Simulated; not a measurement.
**Geometry relaxation of Si₂H₈O (part 1 of 2)**

The run: geometry relaxation of Si₂H₈O. Method and program: RKS PBE/def2-SVP.

The input holds or restrains some coordinates. It belongs to a series of runs on one base structure; here: pulled along the bonds that form and break, towards end A. Figures and captions count atoms from 1; the log counts them from 0 in places.

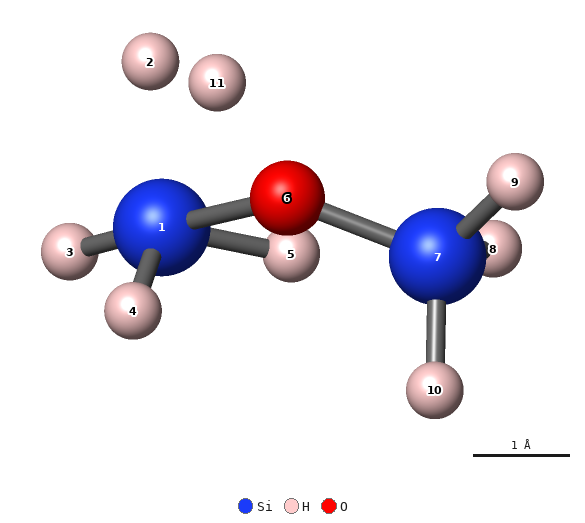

Figure 1. The starting structure (ball-and-stick view, seen at a tilt; atoms are numbered from 1 in the order of the input). Bond lengths as drawn: H–Si 1.46 Å and O–Si 1.68 to 1.98 Å.

**The input**
```yaml
crystal:
  periodic: [false, false, false]
  atoms:
    - { symbol: Si, position_ang: [0.0, 0.0, 0.0] }
    - { symbol: H, position_ang: [0.0, 0.0, 1.81] }
    - { symbol: H, position_ang: [1.3768, 0.0, -0.4862] }
    - { symbol: H, position_ang: [-0.6877, 1.1914, -0.4862] }
    - { symbol: H, position_ang: [-0.6877, -1.1914, -0.4862] }
    - { symbol: O, position_ang: [-1.879, 0.0, 0.6243] }
    - { symbol: Si, position_ang: [-3.1189, -0.9102, -0.0514] }
    - { symbol: H, position_ang: [-2.618, -2.2382, -0.3935] }
    - { symbol: H, position_ang: [-4.211, -1.0354, 0.9095] }
    - { symbol: H, position_ang: [-3.6069, -0.249, -1.2582] }
    - { symbol: H, position_ang: [-0.9605, 0.0, 1.7351] }
basis:
  gaussian: { orbitals: def2-SVP }
hamiltonian:
  xc: pbe
relax:
  f_tol: 0.15
  max_steps: 25
  restrain:
    - { distance: [0, 5], at: 2.88, k: 30.0 }
    - { distance: [10, 1], at: 1.86, k: 30.0 }
    - { distance: [0, 1], at: 1.46, k: 30.0 }
    - { distance: [10, 5], at: 1.01, k: 30.0 }
```

Hardware: 2 threads of Arm Neoverse V2, 24 GiB of memory available, shared host.

Command:
```bash
dft run input.yaml --threads 2 --pin off --max-ram 3072MiB --backend cpu --events-out ev --progress --plain --runs-dir out
```

**Output**
```
The last accepted step is kept in [file] (removed where the run ends without a failure and the disk answers)
Engine: dft, aarch64-unknown-linux-gnu
Functional definition: PBE
  parameter kappa = 0.804
  parameter beta = 0.06672455060314922
  exchange = pbe_x(kappa = kappa, mu = beta*pi^2/3)
  correlation = pbe_c(beta = beta)
999 factors; their error is unknown
mean field evaluation 1: about -17905.5051 eV, gradient 5.7e1 eV
mean field evaluation 2: about -17807.7728 eV, gradient 1.8e2 eV
mean field evaluation 4: about -17911.8132 eV, gradient 8.0e0 eV
mean field evaluation 8: about -17912.0564 eV, gradient 2.7e-1 eV
mean field evaluation 16: about -17911.9861 eV, gradient 7.8e-5 eV
mean field -17911.98607978 eV, -658.2533472515 hartree, gradient 1.9e-5 eV, S^2 0.000000; 0 other end points of the search recorded, 0 dependent functions left out
the calculation of the forces begins
reference -17911.98611833 eV, -658.2533486682 hartree; 22, 22 occupied and 68, 68 virtual orbitals, 999 factors
relax step   1: F+E_penalty+E_count = -17911.98607978 eV  Δ(F+E_penalty+E_count) = +0.000e0 eV  max|allowed force component| = 2.695e0 eV/Å  E_restraint = 28.83657568 eV  max|allowed force component, restraints' pulls added| = 3.574e1 eV/Å  Δτ_max = 0.0000 Å  (26 SCF iters, accepted)
  distance Si 0 - O 5 = 1.9800 Å
  distance H 10 - H 1 = 0.9634 Å
  distance Si 0 - H 1 = 1.8100 Å
  distance H 10 - O 5 = 1.4414 Å
these checks for a lower state are left out or cut short: starts, cluster_reference, orbital_swaps, neighbouring_geometries, increment
999 factors; their error is unknown
mean field -17912.71978892 eV, -658.2803105652 hartree, gradient 1.1e-5 eV, S^2 0.000000; 0 other end points of the search recorded, 0 dependent functions left out
[... from here on the field's lines of each further geometry are left out, up to the last ...]
relax step   2: F+E_penalty+E_count = -17912.71978892 eV  Δ(F+E_penalty+E_count) = -7.337e-1 eV  max|allowed force component| = 3.463e0 eV/Å  E_restraint = 13.48321731 eV  max|allowed force component, restraints' pulls added| = 2.439e1 eV/Å  Δτ_max = 0.1950 Å  (32 SCF iters, accepted)
relax step   3: F+E_penalty+E_count = -17913.54846378 eV  Δ(F+E_penalty+E_count) = -8.287e-1 eV  max|allowed force component| = 4.736e0 eV/Å  E_restraint = 4.32595859 eV  max|allowed force component, restraints' pulls added| = 1.209e1 eV/Å  Δτ_max = 0.1948 Å  (32 SCF iters, accepted)
relax step   4: F+E_penalty+E_count = -17914.22488770 eV  Δ(F+E_penalty+E_count) = -6.764e-1 eV  max|allowed force component| = 3.478e0 eV/Å  E_restraint = 0.58051157 eV  max|allowed force component, restraints' pulls added| = 5.658e0 eV/Å  Δτ_max = 0.1950 Å  (31 SCF iters, accepted)
relax step   5: F+E_penalty+E_count = -17914.77112768 eV  Δ(F+E_penalty+E_count) = -5.462e-1 eV  max|allowed force component| = 5.784e-1 eV/Å  E_restraint = 0.03003741 eV  max|allowed force component, restraints' pulls added| = 9.194e-1 eV/Å  Δτ_max = 0.1968 Å  (25 SCF iters, accepted)
relax step   6: F+E_penalty+E_count = -17914.91952203 eV  Δ(F+E_penalty+E_count) = -1.484e-1 eV  max|allowed force component| = 9.383e-1 eV/Å  E_restraint = 0.01734490 eV  max|allowed force component, restraints' pulls added| = 4.609e-1 eV/Å  Δτ_max = 0.2000 Å  (24 SCF iters, accepted)
relax step   7: F+E_penalty+E_count = -17915.03400437 eV  Δ(F+E_penalty+E_count) = -1.145e-1 eV  max|allowed force component| = 7.092e-1 eV/Å  E_restraint = 0.01254368 eV  max|allowed force component, restraints' pulls added| = 3.470e-1 eV/Å  Δτ_max = 0.2000 Å  (25 SCF iters, accepted)
relax step   8: F+E_penalty+E_count = -17915.06668650 eV  Δ(F+E_penalty+E_count) = -3.268e-2 eV  max|allowed force component| = 5.925e-1 eV/Å  E_restraint = 0.01290263 eV  max|allowed force component, restraints' pulls added| = 1.051e-1 eV/Å  Δτ_max = 0.2000 Å  (24 SCF iters, accepted)
relax step   9: F+E_penalty+E_count = -17915.07661969 eV  Δ(F+E_penalty+E_count) = -9.933e-3 eV  max|allowed force component| = 6.427e-1 eV/Å  E_restraint = 0.02357723 eV  max|allowed force component, restraints' pulls added| = 4.186e-1 eV/Å  Δτ_max = 0.1954 Å  (26 SCF iters, rejected (line search))
relax step  10: F+E_penalty+E_count = -17915.07342815 eV  Δ(F+E_penalty+E_count) = -6.742e-3 eV  max|allowed force component| = 5.750e-1 eV/Å  E_restraint = 0.01107662 eV  max|allowed force component, restraints' pulls added| = 2.180e-1 eV/Å  Δτ_max = 0.0968 Å  (25 SCF iters, accepted)
relax step  11: F+E_penalty+E_count = -17915.08362567 eV  Δ(F+E_penalty+E_count) = -1.020e-2 eV  max|allowed force component| = 5.736e-1 eV/Å  E_restraint = 0.01266020 eV  max|allowed force component, restraints' pulls added| = 5.769e-2 eV/Å  Δτ_max = 0.0999 Å  (25 SCF iters, accepted)
relax step  12: F+E_penalty+E_count = -17915.08858607 eV  Δ(F+E_penalty+E_count) = -4.960e-3 eV  max|allowed force component| = 6.185e-1 eV/Å  E_restraint = 0.01694375 eV  max|allowed force component, restraints' pulls added| = 3.055e-1 eV/Å  Δτ_max = 0.1464 Å  (26 SCF iters, accepted)
relax step  13: F+E_penalty+E_count = -17915.08590846 eV  Δ(F+E_penalty+E_count) = +2.678e-3 eV  max|allowed force component| = 5.905e-1 eV/Å  E_restraint = 0.01135637 eV  max|allowed force component, restraints' pulls added| = 1.513e-1 eV/Å  Δτ_max = 0.0604 Å  (26 SCF iters, accepted)
the calculation of the forces begins
reference -17915.08801617 eV, -658.3673413115 hartree; 22, 22 occupied and 68, 68 virtual orbitals, 999 factors
relax step  14: F+E_penalty+E_count = -17915.08797603 eV  Δ(F+E_penalty+E_count) = -2.068e-3 eV  max|allowed force component| = 5.576e-1 eV/Å  E_restraint = 0.01216930 eV  max|allowed force component, restraints' pulls added| = 2.202e-2 eV/Å  Δτ_max = 0.0335 Å  (25 SCF iters, accepted)
  distance Si 0 - O 5 = 2.8861 Å
  distance H 10 - H 1 = 1.8639 Å
  distance Si 0 - H 1 = 1.4785 Å
  distance H 10 - O 5 = 0.9896 Å
999 factors; their error is unknown
mean field evaluation 128: about -17915.0880 eV, gradient 3.9e-5 eV
```

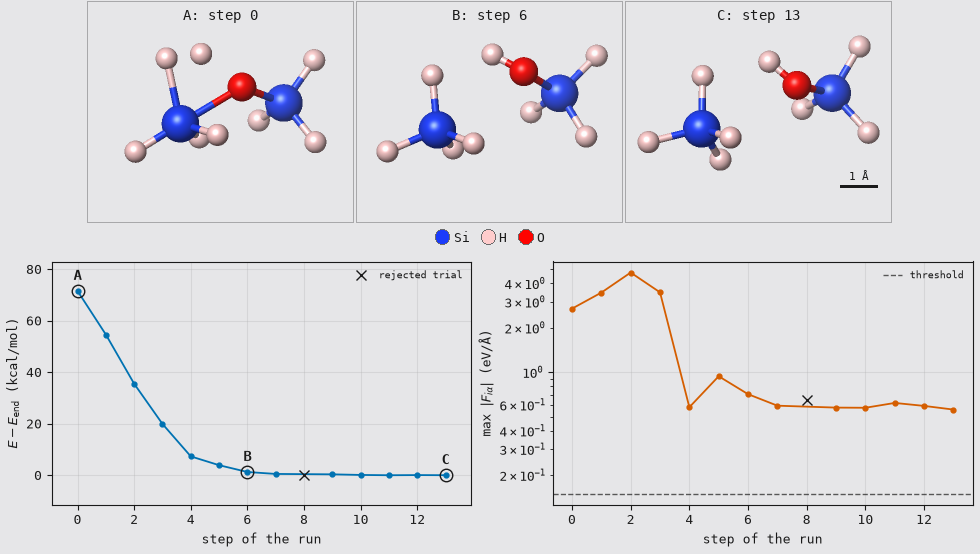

Figure 2. Frames of the restrained relaxation (ball-and-stick view, seen at a tilt) above the curves, on which the letters mark them (the first geometry is step 0 here and step 1 in the log).

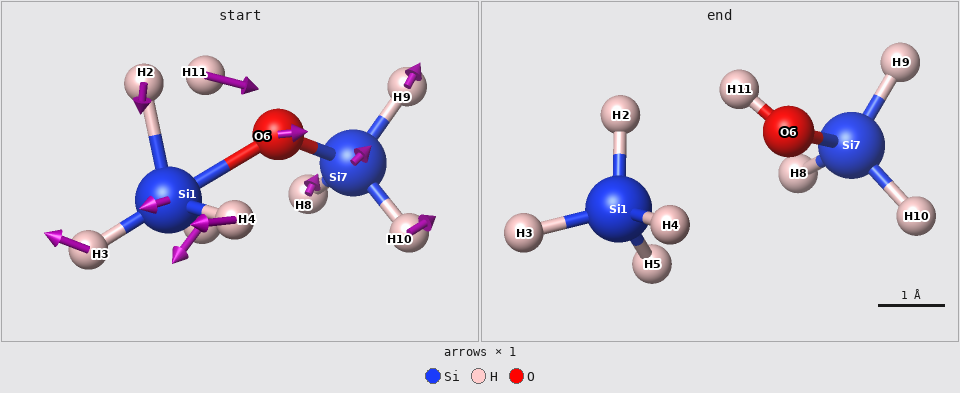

Figure 3. Before (left) and after (right) the restrained relaxation, at one scale (ball-and-stick view, seen at a tilt). The pink arrows give the displacements, at true length. Over 13 geometry steps the energy falls by 71.5 kcal/mol. Largest force component: 2.7 eV/Å at the start, 0.56 eV/Å at the end. The line search rejected the trial step at point 8 (counted from 0) and went back. The largest move after the best rigid fit is that of H11, 0.88 Å. Largest moves by element: H 0.88 Å, Si 0.52 Å, O 0.47 Å. Among the contacts that change: Si1–O6 1.980 → 2.886 Å, O6–H11 1.441 → 0.990 Å, Si1–H2 1.810 → 1.478 Å, Si1–H3 1.460 → 1.507 Å. New bonds form: O6–H11 (1.44 → 0.99 Å). Bonds break: Si1–O6 (1.98 → 2.89 Å). Among the angles that change: O6–Si7–H10 109.5° → 105.4°, O6–Si7–H8 109.5° → 112.1°, H2–Si1–H3 109.5° → 106.9°. (Atoms are counted from 1 in the order of the input.)

```
mean field -17915.08797603 eV, -658.3673398364 hartree, gradient 1.5e-5 eV, S^2 0.000000; 1 other end points of the search recorded, 0 dependent functions left out
the calculation of the forces begins
reference -17915.08801617 eV, -658.3673413115 hartree; 22, 22 occupied and 68, 68 virtual orbitals, 999 factors
Total energy: -17915.08801617 eV, -658.3673413115 hartree
Atom 0 at     0.503892     0.101054    -0.049808 Å, force     0.323459     0.117180    -0.557573 eV/Å
Atom 1 at     0.116422    -0.218688     1.340701 Å, force    -0.030549    -0.130677     0.518436 eV/Å
Atom 2 at     2.008231     0.033383    -0.111188 Å, force    -0.001140     0.001122     0.001189 eV/Å
Atom 3 at     0.067708     1.485595    -0.418098 Å, force     0.000277     0.000053     0.002025 eV/Å
Atom 4 at    -0.054029    -0.927738    -0.987879 Å, force     0.002120    -0.001730    -0.003894 eV/Å
Atom 5 at    -2.311860     0.153459     0.581273 Å, force     0.179492    -0.143968     0.523269 eV/Å
Atom 6 at    -3.476140    -0.997359     0.160502 Å, force    -0.013998    -0.003265    -0.022019 eV/Å
Atom 7 at    -2.864777    -2.348171    -0.115717 Å, force     0.001098     0.002684     0.003367 eV/Å
Atom 8 at    -4.512449    -1.166052     1.241739 Å, force     0.001829     0.001077     0.006245 eV/Å
Atom 9 at    -4.127818    -0.470167    -1.080804 Å, force    -0.004978    -0.003881     0.000840 eV/Å
Atom 10 at    -1.742081    -0.078116     1.356478 Å, force    -0.457610     0.161405    -0.471885 eV/Å
Dipole moment:    -0.023413    -0.145911     0.168919 e Å
```

**Trajectory as extended XYZ (Å, eV, eV/Å), 14 frames, from step=1 to step=14**
```
11
Properties=species:S:1:pos:R:3:forces:R:3 step=1 energy=-17911.98608
Si    0.0000    0.0000    0.0000   -2.3378   0.1046  -0.0492
H     0.0000    0.0000    1.8100    0.6348   0.0608  -0.4050
H     1.3768    0.0000   -0.4862    1.3472  -0.0150   0.7302
H    -0.6877    1.1914   -0.4862    0.9182   1.2635  -0.8035
H    -0.6877   -1.1914   -0.4862    1.1720  -1.3863  -0.9610
O    -1.8790    0.0000    0.6243   -0.8739   0.1822   2.6953
Si   -3.1189   -0.9102   -0.0514    0.5764   0.5898   0.7985
H    -2.6180   -2.2382   -0.3935    0.2043  -0.8988  -0.2938
H    -4.2110   -1.0354    0.9095   -0.6721  -0.0938   0.5091
H    -3.6069   -0.2490   -1.2582   -0.2890   0.3631  -0.7454
H    -0.9605    0.0000    1.7351   -0.6799  -0.1701  -1.4752
```

The PBE/def2-SVP relaxation behind this (11 atoms in its input) took 16 s on 2 threads of Arm Neoverse V2. The machine was shared, and the program was a development build.
